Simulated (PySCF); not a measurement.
**CH6AlNO: polarizability calculation**

System: CH6AlNO, SMILES [CH3][Al]([NH2])[OH].
Method: HF/6-31G*, RHF (PySCF 2.14.0).

The run did not end well. The geometry comes from this level: PBE0-D4/def2-TZVP.

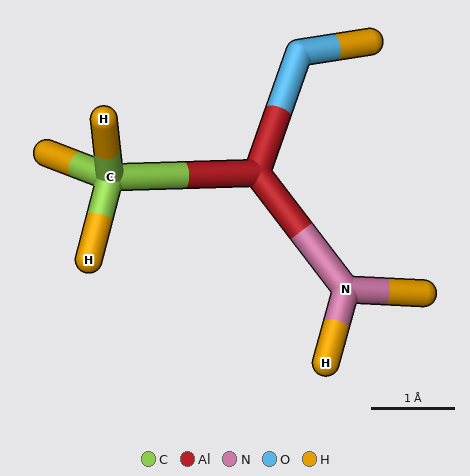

Fig. 1: The structure as given in the input (stick view, seen at a tilt). Sticks mark near contacts.

The input (job.py)
```python
import numpy
from pyscf import gto
from pyscf.prop.polarizability import rhf

mol = gto.M(
    atom=[
    ('C', (-1.256300, 1.059400, -0.079900)),
    ('Al', (0.360100, -0.011800, -0.153900)),
    ('N', (0.497500, -1.553400, 0.706800)),
    ('O', (1.665800, 0.571500, -1.074400)),
    ('H', (-1.627800, 1.276900, -1.085300)),
    ('H', (-1.064700, 2.023600, 0.399900)),
    ('H', (-2.058000, 0.565600, 0.474700)),
    ('H', (-0.239800, -1.950800, 1.265800)),
    ('H', (1.301300, -2.159000, 0.719500)),
    ('H', (2.504900, 0.126700, -1.170100)),
],
    basis='6-31g*',
    verbose=3,
    max_memory=40,
)

hf = mol.RHF()
hf.direct_scf_tol = 0.0001
hf.max_cycle = 60
hf.conv_tol = 1e-08
hf.kernel()

energy = hf.e_tot
print('Final energy', energy)
pol = rhf.Polarizability(hf)
alpha = pol.polarizability()
print('isotropic polarizability %.4f bohr^3' % (numpy.trace(alpha) / 3))
alpha_w = pol.polarizability_with_freq(freq=0.0774)
beta = pol.hyper_polarizability()
```

Run on 1 thread of Arm Neoverse V1, 24 GiB of memory available, shared host.

Launched with:
```bash
OMP_NUM_THREADS=1 python job.py
```

What the program printed
```
SCF not converged.
SCF energy = -412.680647096999
Final energy -412.6806470969991
RuntimeError: Krylov solver failed to converge.
```

Outcome

- outcome: ended with an error
- total energy: −412.680647 hartree
- basis functions: 72
- HOMO: −10.68 eV
- LUMO: 3.32 eV
- dipole moment: 2.19 D
- wall time: 7.5 s
- peak memory: 0.12 GiB

Diagnosis

The run ended with an error: “RuntimeError”
